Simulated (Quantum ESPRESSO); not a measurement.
# Na3SF (invented, antiperovskite type): band edges, effective masses and transport, part 4 of 5

Wanted: the gap, valleys, effective masses and constant-relaxation-time transport of Na3SF (invented, antiperovskite type).

Quantum ESPRESSO 7.5; DFT PBEsol, scalar-relativistic, plane waves, GBRV ultrasoft pseudopotentials.

So far, gap on the ground-state mesh (eV): step 2 (a first look on a coarse mesh) 1.97; step 3 (relaxing cell and atoms, occupations fixed, SCF threshold …) 2.64. The relaxed cell has a = 5.143 Å (conventional setting).

### Step 5. Band mesh and path

A mesh of 10×10×10 points at fixed density shows where the extrema lie and feeds the interpolation.

File nscf.in:

```
&control
  verbosity = 'high'
   calculation = 'nscf'
   prefix = 'x'
   outdir = './tmp'
   pseudo_dir = './pseudo'
/
&system
  nbnd = 31
   ibrav = 0
   nat = 5
   ntyp = 3
   ecutwfc = 45.0
   ecutrho = 270.0
   occupations = 'fixed'
/
&electrons
  diago_full_acc = .true.
  diago_thr_init = 1.0d-9
   conv_thr = 1.0d-12
   mixing_beta = 0.7
   electron_maxstep = 100
/
ATOMIC_SPECIES
 F      18.9984  F.upf
 S      32.0600  S.upf
 Na     22.9898  Na.upf
CELL_PARAMETERS angstrom
     5.143499775    0.000000000    0.000000000
     0.000000000    5.143499775    0.000000000
     0.000000000    0.000000000    5.143499775
ATOMIC_POSITIONS crystal
 F      0.000000000   0.000000000   0.000000000
 S      0.500000000   0.500000000   0.500000000
 Na     0.500000000   0.500000000   0.000000000
 Na     0.500000000   0.000000000   0.500000000
 Na     0.000000000   0.500000000   0.500000000
K_POINTS automatic
 10 10 10 0 0 0
```

Run with:

```sh
$ OMP_NUM_THREADS=1 mpirun -n 4 pw.x -nk 4 -in nscf.in > nscf.out
```

Log:

```text
[banner, memory and clock lines left out]
Program PWSCF v.7.5

     Atomic positions and unit cell read from directory:
     ./tmp/x.save/

     Message from routine setup:
     using ibrav=0 with symmetry is DISCOURAGED, use correct ibrav instead

     G-vector sticks info

     bravais-lattice index     =            0
     lattice parameter (alat)  =       9.7198  a.u.
     unit-cell volume          =     918.2750 (a.u.)^3
     number of atoms/cell      =            5
     number of atomic types    =            3
     number of electrons       =        40.00
     number of Kohn-Sham states=           31
     kinetic-energy cutoff     =      45.0000  Ry
     charge density cutoff     =     270.0000  Ry
     Exchange-correlation= SLA  PW   PSX  PSC
                           (   1   4  10   8   0   0   0)

     celldm(1)=   9.719806  celldm(2)=   0.000000  celldm(3)=   0.000000
     celldm(4)=   0.000000  celldm(5)=   0.000000  celldm(6)=   0.000000

     crystal axes: (cart. coord. in units of alat)
               a(1) = (   1.000000   0.000000   0.000000 )
               a(2) = (   0.000000   1.000000   0.000000 )
               a(3) = (   0.000000   0.000000   1.000000 )

     reciprocal axes: (cart. coord. in units 2 pi/alat)
               b(1) = (  1.000000  0.000000  0.000000 )
               b(2) = (  0.000000  1.000000  0.000000 )
               b(3) = (  0.000000  0.000000  1.000000 )

     PseudoPot. # 1 for F  read from file:
     ./pseudo/F.upf
     Pseudo is Ultrasoft, Zval =  7.0
     Using radial grid of  799 points,  4 beta functions with:
                l(1) =   0
                l(2) =   0
                l(3) =   1
                l(4) =   1
     Q(r) pseudized with  8 coefficients,  rinner =    0.950   0.950   0.950

     PseudoPot. # 2 for S  read from file:
     ./pseudo/S.upf
     Pseudo is Ultrasoft + core correction, Zval =  6.0
     Using radial grid of  907 points,  6 beta functions with:
                l(1) =   0
                l(2) =   0
                l(3) =   1
                l(4) =   1
                l(5) =   2
                l(6) =   2
     Q(r) pseudized with  8 coefficients,  rinner =    1.300   1.300   1.300
                                                       1.300   1.300

     PseudoPot. # 3 for Na read from file:
     ./pseudo/Na.upf
     Pseudo is Ultrasoft, Zval =  9.0
     Using radial grid of  819 points,  5 beta functions with:
                l(1) =   0
                l(2) =   0
                l(3) =   1
                l(4) =   1
                l(5) =   2
     Q(r) pseudized with  8 coefficients,  rinner =    1.250   1.250   1.250
                                                       1.250   1.250

     atomic species   valence    mass     pseudopotential
     F                 7.00    18.99840     F ( 1.00)
     S                 6.00    32.06000     S ( 1.00)
     Na                9.00    22.98980     Na( 1.00)

     48 Sym. Ops., with inversion, found

   Cartesian axes

     site n.     atom                  positions (alat units)
         1        F      tau(   1) = (   0.0000000   0.0000000   0.0000000  )
         2        S      tau(   2) = (   0.5000000   0.5000000   0.5000000  )
         3        Na     tau(   3) = (   0.5000000   0.5000000   0.0000000  )
         4        Na     tau(   4) = (   0.5000000   0.0000000   0.5000000  )
         5        Na     tau(   5) = (   0.0000000   0.5000000   0.5000000  )

   Crystallographic axes

     site n.     atom                  positions (cryst. coord.)
         1        F      tau(   1) = (  0.0000000  0.0000000  0.0000000  )
         2        S      tau(   2) = (  0.5000000  0.5000000  0.5000000  )
         3        Na     tau(   3) = (  0.5000000  0.5000000  0.0000000  )
         4        Na     tau(   4) = (  0.5000000  0.0000000  0.5000000  )
         5        Na     tau(   5) = (  0.0000000  0.5000000  0.5000000  )

     number of k points=    56
                       cart. coord. in units 2pi/alat
        k(    1) = (   0.0000000   0.0000000   0.0000000), wk =   0.0020000
        k(    2) = (   0.0000000   0.0000000   0.1000000), wk =   0.0120000
        k(    3) = (   0.0000000   0.0000000   0.2000000), wk =   0.0120000
        k(    4) = (   0.0000000   0.0000000   0.3000000), wk =   0.0120000
        k(    5) = (   0.0000000   0.0000000   0.4000000), wk =   0.0120000
        k(    6) = (   0.0000000   0.0000000  -0.5000000), wk =   0.0060000
        [...]

                       cryst. coord.
        k(    1) = (   0.0000000   0.0000000   0.0000000), wk =   0.0020000
        k(    2) = (   0.0000000   0.0000000   0.1000000), wk =   0.0120000
        k(    3) = (   0.0000000   0.0000000   0.2000000), wk =   0.0120000
        k(    4) = (   0.0000000   0.0000000   0.3000000), wk =   0.0120000
        k(    5) = (   0.0000000   0.0000000   0.4000000), wk =   0.0120000
        k(    6) = (   0.0000000   0.0000000  -0.5000000), wk =   0.0060000
        [...]

     Dense  grid:    68891 G-vectors     FFT dimensions: (  54,  54,  54)

     Smooth grid:    37529 G-vectors     FFT dimensions: (  45,  45,  45)

     Dynamical RAM for                 wfc:       2.21 MB

     Dynamical RAM for     wfc (w. buffer):       2.21 MB

     Dynamical RAM for           str. fact:       3.15 MB

     Dynamical RAM for           local pot:       0.00 MB

     Dynamical RAM for          nlocal pot:       4.64 MB

     Dynamical RAM for                qrad:       3.96 MB

     Dynamical RAM for          rho,v,vnew:       6.76 MB

     Dynamical RAM for           G-vectors:       4.23 MB

     Dynamical RAM for          h,s,v(r/c):       0.18 MB

     Dynamical RAM for          <psi|beta>:       0.03 MB

     Dynamical RAM for                 psi:       4.43 MB

     Dynamical RAM for                hpsi:       4.43 MB

     Dynamical RAM for                spsi:       4.43 MB

     Dynamical RAM for      wfcinit/wfcrot:       4.45 MB

     Dynamical RAM for           addusdens:      50.46 MB

     The potential is recalculated from file :
     ./tmp/x.save/charge-density

     Starting wfcs are   23 randomized atomic wfcs +    8 random wfcs

     Band Structure Calculation
     Davidson diagonalization with overlap

     Computing kpt #:     1  of    14 on this pool

     Computing kpt #:     2  of    14 on this pool

     Computing kpt #:     3  of    14 on this pool

     Computing kpt #:     4  of    14 on this pool

     Computing kpt #:     5  of    14 on this pool

     Computing kpt #:     6  of    14 on this pool

     Computing kpt #:     7  of    14 on this pool

     Computing kpt #:     8  of    14 on this pool

     Computing kpt #:     9  of    14 on this pool

     Computing kpt #:    10  of    14 on this pool
     c_bands:  1 eigenvalues not converged

     Computing kpt #:    11  of    14 on this pool

     Computing kpt #:    12  of    14 on this pool

     Computing kpt #:    13  of    14 on this pool

     Computing kpt #:    14  of    14 on this pool

     ethr =  1.00E-09,  avg # of iterations = 39.4

     End of band structure calculation

          k = 0.0000 0.0000 0.0000 (  4697 PWs)   bands (ev):

   -50.4049 -50.4018 -50.4018 -22.5273 -22.5273 -22.5273 -22.5172 -22.5172
   -22.5172 -22.4531 -22.4531 -22.4531 -18.8319 -10.3191  -0.8717  -0.8717
    -0.8717  -0.4093  -0.4093  -0.4093   2.2281   5.8432   5.8432   8.4435
     8.4435   8.4435   8.4712   8.4712   8.4712  10.9970  10.9970

          k = 0.0000 0.0000 0.1000 (  4689 PWs)   bands (ev):

   -50.4048 -50.4019 -50.4018 -22.5269 -22.5269 -22.5269 -22.5173 -22.5173
   -22.5172 -22.4539 -22.4533 -22.4533 -18.8318 -10.3115  -0.9045  -0.8598
    -0.8598  -0.4705  -0.4196  -0.4196   2.3517   5.8327   5.9012   8.0029
     8.0029   8.4211   8.4723   8.8416   8.8416  10.2442  11.2019

          k = 0.0000 0.0000 0.2000 (  4701 PWs)   bands (ev):

   -50.4046 -50.4020 -50.4018 -22.5260 -22.5260 -22.5259 -22.5177 -22.5177
   -22.5173 -22.4562 -22.4538 -22.4538 -18.8316 -10.2915  -1.0048  -0.8252
    -0.8252  -0.5947  -0.4499  -0.4499   2.6781   5.7203   6.0746   7.5788
     7.5788   8.4368   8.5524   9.0828   9.0828   9.3790  11.7252

          k = 0.0000 0.0000 0.3000 (  4685 PWs)   bands (ev):

   -50.4043 -50.4023 -50.4018 -22.5246 -22.5246 -22.5246 -22.5184 -22.5184
   -22.5174 -22.4592 -22.4545 -22.4545 -18.8313 -10.2665  -1.1507  -0.7717
    -0.7717  -0.6957  -0.4982  -0.4982   3.1291   5.3972   6.3615   7.2471
     7.2471   8.5866   8.6618   8.7413   9.2041   9.2041  11.9529

     [... levels at further points cut ...]
          k =-0.5000-0.5000-0.5000 (  4680 PWs)   bands (ev):

   -50.4028 -50.4028 -50.4028 -22.5333 -22.5333 -22.5333 -22.5123 -22.5068
   -22.5068 -22.5068 -22.4374 -22.4374 -18.8299 -10.0778  -1.1527  -1.1527
    -1.1527  -0.7255  -0.7255  -0.7255   5.0601   5.0601   5.0601   7.5583
     7.5583   7.5583   7.6244   9.1014  10.9092  10.9092  12.9186

     highest occupied, lowest unoccupied level (ev):    -0.4093    2.2281

     XML data file, pseudopotentials, collected wavefunctions
```

Wall time 22 s (4 MPI ranks of Arm Neoverse V2, shared host); peak memory 0.11 GiB.

Numbers from this step:

```
gap on the band mesh : 2.637 eV
```

### Step 6. Bands along a path

Eigenvalues along a path through the zone show the dispersion between the points of the mesh.

A path through the symmetry points, for the eye.

bands.in, as its differences from nscf.in of step 5:

```diff
@@ -2,3 +2,3 @@
   verbosity = 'high'
-   calculation = 'nscf'
+   calculation = 'bands'
    prefix = 'x'
@@ -37,3 +37,12 @@
  Na     0.000000000   0.500000000   0.500000000
-K_POINTS automatic
- 10 10 10 0 0 0
+K_POINTS crystal
+ 50
+   0.000000000  0.000000000  0.000000000 1
+   0.000000000  0.062500000  0.000000000 1
+   0.000000000  0.125000000  0.000000000 1
+   0.000000000  0.187500000  0.000000000 1
+   0.000000000  0.250000000  0.000000000 1
+   0.000000000  0.312500000  0.000000000 1
+   0.000000000  0.375000000  0.000000000 1
+   0.000000000  0.437500000  0.000000000 1
+      [... 42 more points cut here ...]
```

Run with:

```sh
$ OMP_NUM_THREADS=1 mpirun -n 4 pw.x -nk 4 -in bands.in > bands.out
```

Log:

```text
[banner, memory and clock lines left out]
Program PWSCF v.7.5

     Atomic positions and unit cell read from directory:
     ./tmp/x.save/

     Message from routine setup:
     using ibrav=0 with symmetry is DISCOURAGED, use correct ibrav instead

     G-vector sticks info

     bravais-lattice index     =            0
     lattice parameter (alat)  =       9.7198  a.u.
     unit-cell volume          =     918.2750 (a.u.)^3
     number of atoms/cell      =            5
     number of atomic types    =            3
     number of electrons       =        40.00
     number of Kohn-Sham states=           31
     kinetic-energy cutoff     =      45.0000  Ry
     charge density cutoff     =     270.0000  Ry
     Exchange-correlation= SLA  PW   PSX  PSC
                           (   1   4  10   8   0   0   0)

     celldm(1)=   9.719806  celldm(2)=   0.000000  celldm(3)=   0.000000
     celldm(4)=   0.000000  celldm(5)=   0.000000  celldm(6)=   0.000000

     crystal axes: (cart. coord. in units of alat)
               a(1) = (   1.000000   0.000000   0.000000 )
               a(2) = (   0.000000   1.000000   0.000000 )
               a(3) = (   0.000000   0.000000   1.000000 )

     reciprocal axes: (cart. coord. in units 2 pi/alat)
               b(1) = (  1.000000  0.000000  0.000000 )
               b(2) = (  0.000000  1.000000  0.000000 )
               b(3) = (  0.000000  0.000000  1.000000 )

     PseudoPot. # 1 for F  read from file:
     ./pseudo/F.upf
     Pseudo is Ultrasoft, Zval =  7.0
     Using radial grid of  799 points,  4 beta functions with:
                l(1) =   0
                l(2) =   0
                l(3) =   1
                l(4) =   1
     Q(r) pseudized with  8 coefficients,  rinner =    0.950   0.950   0.950

     PseudoPot. # 2 for S  read from file:
     ./pseudo/S.upf
     Pseudo is Ultrasoft + core correction, Zval =  6.0
     Using radial grid of  907 points,  6 beta functions with:
                l(1) =   0
                l(2) =   0
                l(3) =   1
                l(4) =   1
                l(5) =   2
                l(6) =   2
     Q(r) pseudized with  8 coefficients,  rinner =    1.300   1.300   1.300
                                                       1.300   1.300

     PseudoPot. # 3 for Na read from file:
     ./pseudo/Na.upf
     Pseudo is Ultrasoft, Zval =  9.0
     Using radial grid of  819 points,  5 beta functions with:
                l(1) =   0
                l(2) =   0
                l(3) =   1
                l(4) =   1
                l(5) =   2
     Q(r) pseudized with  8 coefficients,  rinner =    1.250   1.250   1.250
                                                       1.250   1.250

     atomic species   valence    mass     pseudopotential
     F                 7.00    18.99840     F ( 1.00)
     S                 6.00    32.06000     S ( 1.00)
     Na                9.00    22.98980     Na( 1.00)

     48 Sym. Ops., with inversion, found

   Cartesian axes

     site n.     atom                  positions (alat units)
         1        F      tau(   1) = (   0.0000000   0.0000000   0.0000000  )
         2        S      tau(   2) = (   0.5000000   0.5000000   0.5000000  )
         3        Na     tau(   3) = (   0.5000000   0.5000000   0.0000000  )
         4        Na     tau(   4) = (   0.5000000   0.0000000   0.5000000  )
         5        Na     tau(   5) = (   0.0000000   0.5000000   0.5000000  )

   Crystallographic axes

     site n.     atom                  positions (cryst. coord.)
         1        F      tau(   1) = (  0.0000000  0.0000000  0.0000000  )
         2        S      tau(   2) = (  0.5000000  0.5000000  0.5000000  )
         3        Na     tau(   3) = (  0.5000000  0.5000000  0.0000000  )
         4        Na     tau(   4) = (  0.5000000  0.0000000  0.5000000  )
         5        Na     tau(   5) = (  0.0000000  0.5000000  0.5000000  )

     number of k points=    50
                       cart. coord. in units 2pi/alat
        k(    1) = (   0.0000000   0.0000000   0.0000000), wk =   0.0400000
        k(    2) = (   0.0000000   0.0625000   0.0000000), wk =   0.0400000
        k(    3) = (   0.0000000   0.1250000   0.0000000), wk =   0.0400000
        k(    4) = (   0.0000000   0.1875000   0.0000000), wk =   0.0400000
        k(    5) = (   0.0000000   0.2500000   0.0000000), wk =   0.0400000
        k(    6) = (   0.0000000   0.3125000   0.0000000), wk =   0.0400000
        [...]

                       cryst. coord.
        k(    1) = (   0.0000000   0.0000000   0.0000000), wk =   0.0400000
        k(    2) = (   0.0000000   0.0625000   0.0000000), wk =   0.0400000
        k(    3) = (   0.0000000   0.1250000   0.0000000), wk =   0.0400000
        k(    4) = (   0.0000000   0.1875000   0.0000000), wk =   0.0400000
        k(    5) = (   0.0000000   0.2500000   0.0000000), wk =   0.0400000
        k(    6) = (   0.0000000   0.3125000   0.0000000), wk =   0.0400000
        [...]

     Dense  grid:    68891 G-vectors     FFT dimensions: (  54,  54,  54)

     Smooth grid:    37529 G-vectors     FFT dimensions: (  45,  45,  45)

     Dynamical RAM for                 wfc:       2.21 MB

     Dynamical RAM for     wfc (w. buffer):       2.21 MB

     Dynamical RAM for           str. fact:       3.15 MB

     Dynamical RAM for           local pot:       0.00 MB

     Dynamical RAM for          nlocal pot:       4.64 MB

     Dynamical RAM for                qrad:       3.96 MB

     Dynamical RAM for          rho,v,vnew:       6.76 MB

     Dynamical RAM for           G-vectors:       4.23 MB

     Dynamical RAM for          h,s,v(r/c):       0.18 MB

     Dynamical RAM for          <psi|beta>:       0.03 MB

     Dynamical RAM for                 psi:       4.43 MB

     Dynamical RAM for                hpsi:       4.43 MB

     Dynamical RAM for                spsi:       4.43 MB

     Dynamical RAM for      wfcinit/wfcrot:       4.45 MB

     Dynamical RAM for           addusdens:      50.46 MB

     The potential is recalculated from file :
     ./tmp/x.save/charge-density

     Starting wfcs are   23 randomized atomic wfcs +    8 random wfcs

     Band Structure Calculation
     Davidson diagonalization with overlap

     Computing kpt #:     1  of    13 on this pool

     Computing kpt #:     2  of    13 on this pool

     Computing kpt #:     3  of    13 on this pool

     Computing kpt #:     4  of    13 on this pool

     Computing kpt #:     5  of    13 on this pool

     Computing kpt #:     6  of    13 on this pool

     Computing kpt #:     7  of    13 on this pool

     Computing kpt #:     8  of    13 on this pool

     Computing kpt #:     9  of    13 on this pool

     Computing kpt #:    10  of    13 on this pool

     Computing kpt #:    11  of    13 on this pool

     Computing kpt #:    12  of    13 on this pool

     Computing kpt #:    13  of    13 on this pool

     ethr =  1.00E-09,  avg # of iterations = 36.1

     End of band structure calculation

          k = 0.0000 0.0000 0.0000 (  4697 PWs)   bands (ev):

   -50.4049 -50.4018 -50.4018 -22.5273 -22.5273 -22.5273 -22.5172 -22.5172
   -22.5172 -22.4531 -22.4531 -22.4531 -18.8319 -10.3191  -0.8717  -0.8717
    -0.8717  -0.4093  -0.4093  -0.4093   2.2281   5.8432   5.8432   8.4435
     8.4435   8.4435   8.4712   8.4712   8.4712  10.9970  10.9970

          k = 0.0000 0.0625 0.0000 (  4689 PWs)   bands (ev):

   -50.4049 -50.4018 -50.4018 -22.5271 -22.5271 -22.5271 -22.5173 -22.5173
   -22.5172 -22.4534 -22.4531 -22.4531 -18.8319 -10.3161  -0.8844  -0.8670
    -0.8670  -0.4347  -0.4133  -0.4133   2.2775   5.8410   5.8658   8.1744
     8.1744   8.4474   8.4549   8.7125   8.7125  10.5778  11.0775

          k = 0.0000 0.1250 0.0000 (  4701 PWs)   bands (ev):

   -50.4048 -50.4019 -50.4018 -22.5267 -22.5267 -22.5267 -22.5174 -22.5174
   -22.5173 -22.4544 -22.4534 -22.4534 -18.8318 -10.3074  -0.9232  -0.8531
    -0.8531  -0.4998  -0.4254  -0.4254   2.4174   5.8200   5.9337   7.8909
     7.8909   8.4073   8.4881   8.9159   8.9159  10.0227  11.3152

          k = 0.0000 0.1875 0.0000 (  4693 PWs)   bands (ev):

   -50.4047 -50.4020 -50.4018 -22.5261 -22.5261 -22.5261 -22.5177 -22.5177
   -22.5173 -22.4559 -22.4537 -22.4537 -18.8316 -10.2945  -0.9888  -0.8306
    -0.8306  -0.5793  -0.4451  -0.4451   2.6290   5.7449   6.0466   7.6277
     7.6277   8.4215   8.5401   9.0604   9.0604   9.4836  11.6951

     [... levels at further points cut ...]
          k = 0.5000 0.5000 0.0000 (  4684 PWs)   bands (ev):

   -50.4028 -50.4028 -50.4028 -22.5334 -22.5202 -22.5202 -22.5197 -22.5197
   -22.5068 -22.4875 -22.4578 -22.4374 -18.8303 -10.1573  -1.4085  -1.4085
    -0.6110  -0.6098  -0.4915  -0.4915   4.2164   5.4569   5.9204   5.9204
     7.1106   7.1106  10.0647  10.4488  10.4488  10.4807  10.5358

     XML data file, pseudopotentials, collected wavefunctions
```

Elapsed: 19 s, on 4 MPI ranks; peak memory 0.11 GiB; 75 s of CPU time.

The electronic bands at the labelled points (eV, zero at the Fermi or highest occupied level of the dense run; v1 is the highest filled band, c1 the lowest empty one):

| point | v4 | v3 | v2 | v1 | c1 | c2 | c3 | c4 |
| --- | --- | --- | --- | --- | --- | --- | --- | --- |
| Γ | -0.46 | 0.00 | 0.00 | 0.00 | 2.64 | 6.25 | 6.25 | 8.85 |
| X | -0.23 | -0.23 | -0.21 | -0.21 | 4.41 | 4.97 | 7.38 | 7.38 |
| M | -0.20 | -0.20 | -0.08 | -0.08 | 4.63 | 5.87 | 6.33 | 6.33 |
| Γ | -0.46 | 0.00 | 0.00 | 0.00 | 2.64 | 6.25 | 6.25 | 8.85 |
| R | -0.74 | -0.32 | -0.32 | -0.32 | 5.47 | 5.47 | 5.47 | 7.97 |
| X | -0.23 | -0.23 | -0.21 | -0.21 | 4.41 | 4.97 | 7.38 | 7.38 |
| jump to R | -0.74 | -0.32 | -0.32 | -0.32 | 5.47 | 5.47 | 5.47 | 7.97 |
| M | -0.20 | -0.20 | -0.08 | -0.08 | 4.63 | 5.87 | 6.33 | 6.33 |

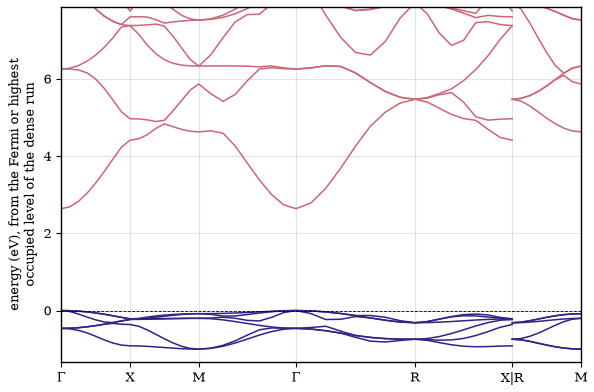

Electronic bands along the path; lines of filled and empty bands in two colours.

On this path the gap is direct, 2.64 eV, with the valence top at Γ and the conduction bottom at Γ.

(Continued in part 5 of 5.)

[Launcher and loader lines and one remark on files are left out of these logs.]

[Logs are printed without paths, hosts, clocks, repeated set-up lines and the standing remarks that a program may print on its own settings, such as how far it seeks lower states.]

[Hosts, paths, dates, database ids (printed as entryN), source tags and the programs' standing remarks are cut or masked in the printed files.]
